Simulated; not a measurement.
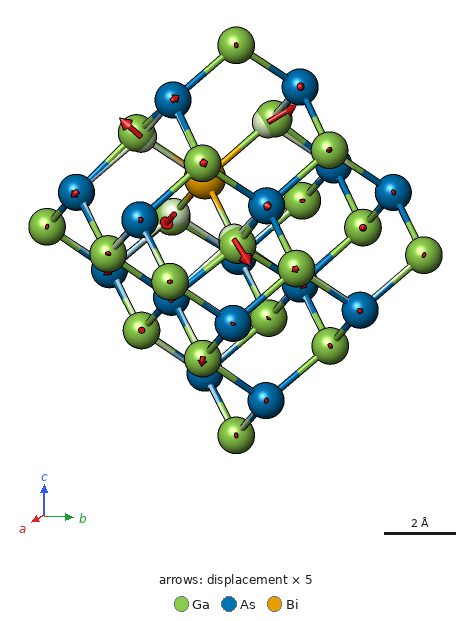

A relaxation of a crystal of Ga₃₂As₃₀Bi₂ (a generated structure, set up in P1). The starting structure is drawn faded, the final one solid; red arrows show the displacements, 5 times their true length.

Style: ball-and-stick. Shown: the atoms within 5.8 Å of the atom that moves most (axes of the cell of the calculation (origin shifted)), slightly off an axis.

Computed with an electronic-structure code, DFT, PBEsol, PAW, plane waves. Settings: plane-wave cutoff 420 eV; k-point mesh 1 × 1 × 1; mesh shifted by (0.25, 0.25, 0.25); no spin polarisation; cell relaxed at fixed shape; force threshold 0.03 eV/Å; at most 80 steps.

Q: Which element moves most?

A: Gallium: up to 0.21 Å, against 0.08 Å for arsenic.

Q: What happened in the run?

A: The energy falls by 1.757 eV per cell of the calculation in 4 geometry steps. The largest force component goes from 1.7 to 0.017 eV/Å. Pressure: 0.38 GPa at the start and 0.00 GPa at the end. The largest move relative to the cell is that of a Ga atom, 0.21 Å roughly along [1 1 −1]. By element the largest moves are Ga 0.21 Å, As 0.08 Å, Bi 0.05 Å. The drawn cell changes as follows: a = b = c 11.401 → 11.399 Å (0.0 %); the volume changes by −0.1 %. Some distances before and after: Bi–Ga 2.427 → 2.647 Å, Bi–Ga 2.459 → 2.650 Å, As–Ga 2.509 → 2.451 Å, As–Ga 2.485 → 2.430 Å. Bond angles that change, for instance: Ga–As–Ga 110.5° → 105.4°, Ga–As–Ga 110.5° → 105.9°, As–Ga–Bi 110.6° → 106.3°. Within 0.06 Å the space group is P1 at the start and Cmc2_1 at the end; at a tighter tolerance small leftover displacements or strains of the cell lower it.

The run behind this (64 atoms in its input) took 5.3 s of wall time on one NVIDIA GB200 GPU, with 8 threads of Arm Neoverse V2. The command was `dft run in.yaml --threads 8 --pin off --max-ram 118750MiB --runs-dir r --events-out ev --progress --plain --backend cuda --devices 0, --max-vram 170GiB`. The host was shared, so the time is rough. The program was a development build.
